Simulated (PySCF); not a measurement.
NMR shielding calculation of C₄H₈O₃S

The run: NMR shielding calculation of C₄H₈O₃S (1,3-butanesultone). Method and program: GIAO B97-2/MINI NMR shielding, non-relativistic, gas phase (PySCF 2.14.0).

The run did not end well. The geometry comes from this level: GFN2-xTB, altered.

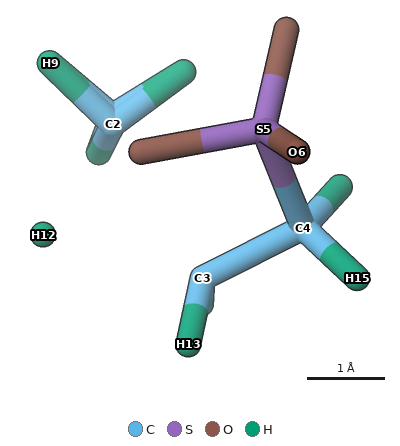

Figure 1. The structure (stick view, seen at a tilt; atoms are numbered from 1 in the order of the input). Sticks are drawn by distance; a stretched bond gets none, so the picture shows separate pieces. Bond lengths as drawn: C–C 0.15 to 1.51 Å, C–H 1.08 to 1.15 Å, C–S 1.83 Å and O–S 1.42 to 1.62 Å.

Input
```
{"job": {"kind": "nmr", "xc": "B97-2", "basis": "MINI", "pop": false, "scf": {"diis": false, "max_cycle": 69}}, "charge": 0, "multiplicity": 1}
C     -1.334137     1.064137    -0.541899
C     -1.291163     0.968380    -0.431244
C     -0.347077    -1.223100     0.018075
C      1.065715    -0.927240    -0.435803
S      1.535674     0.518199     0.580198
O      2.540379     0.206832     1.540670
O      1.761144     1.641645    -0.274747
O      0.125068     0.671995     1.354270
H     -1.755254     1.963506    -0.100476
H     -2.083892     0.597446    -1.175302
H     -0.472833     1.354963    -1.136681
H     -1.739167    -0.079950     1.249191
H     -0.331522    -1.953106     0.828482
H     -0.977074    -1.604764    -0.784257
H      1.775158    -1.718776    -0.227249
H      1.134621    -0.609405    -1.470535
```

The first line tells a small driver script what to run in PySCF; the rest is the geometry in Å.

Run as:
```bash
OMP_NUM_THREADS=1 python <driver script> task.json out
```

What the program printed
```
final grid: 133184 points
cycle   1  E = -708.8864151295  dE =  2.601e+01  |g| = 1.193e+00  |ddm| = 9.611e+01
cycle   2  E = -702.4842446912  dE =  6.402e+00  |g| = 3.260e+00  |ddm| = 1.651e+01
cycle   3  E = -695.7856625955  dE =  6.699e+00  |g| = 2.375e+00  |ddm| = 3.581e+01
cycle   4  E = -615.0298155232  dE =  8.076e+01  |g| = 4.489e+00  |ddm| = 1.799e+02
cycle   5  E = -674.9712930458  dE = -5.994e+01  |g| = 4.402e+00  |ddm| = 1.789e+02
cycle   6  E = -624.6204469594  dE =  5.035e+01  |g| = 5.464e+00  |ddm| = 1.781e+02
cycle   7  E = -667.4640671294  dE = -4.284e+01  |g| = 4.397e+00  |ddm| = 1.785e+02
cycle   8  E = -634.3499384263  dE =  3.311e+01  |g| = 5.263e+00  |ddm| = 1.787e+02
cycle   9  E = -661.7789146686  dE = -2.743e+01  |g| = 3.939e+00  |ddm| = 1.788e+02
cycle  10  E = -640.1093030576  dE =  2.167e+01  |g| = 6.444e+00  |ddm| = 1.788e+02
[... 49 cycles left out ...]
cycle  60  E = -643.4954962189  dE =  1.806e+01  |g| = 5.702e+00  |ddm| = 1.789e+02
cycle  61  E = -661.5545760737  dE = -1.806e+01  |g| = 3.659e+00  |ddm| = 1.789e+02
cycle  62  E = -643.4954962189  dE =  1.806e+01  |g| = 5.702e+00  |ddm| = 1.789e+02
cycle  63  E = -661.5545760737  dE = -1.806e+01  |g| = 3.659e+00  |ddm| = 1.789e+02
cycle  64  E = -643.4954962189  dE =  1.806e+01  |g| = 5.702e+00  |ddm| = 1.789e+02
cycle  65  E = -661.5545760737  dE = -1.806e+01  |g| = 3.659e+00  |ddm| = 1.789e+02
cycle  66  E = -643.4954962189  dE =  1.806e+01  |g| = 5.702e+00  |ddm| = 1.789e+02
cycle  67  E = -661.5545760737  dE = -1.806e+01  |g| = 3.659e+00  |ddm| = 1.789e+02
cycle  68  E = -643.4954962189  dE =  1.806e+01  |g| = 5.702e+00  |ddm| = 1.789e+02
cycle  69  E = -661.5545760737  dE = -1.806e+01  |g| = 3.659e+00  |ddm| = 1.789e+02
SCF not converged, last energy = -661.5545760737
```

Outcome

- outcome: not converged
- total energy: −661.554576 hartree
- HOMO: 36.67 eV
- LUMO: 38.82 eV
- dipole moment: 185.22 D
- hardware: 1 CPU thread, shared host
- wall time: 14 s
- peak memory: 0.53 GiB

Some settings of this run were drawn to be unusual or wrong. The run did not converge. At least one of its steps failed, so the values that rest on that step are not results.

Hardware used: one thread of Intel Xeon Platinum 8488C. The machine was shared with other jobs.
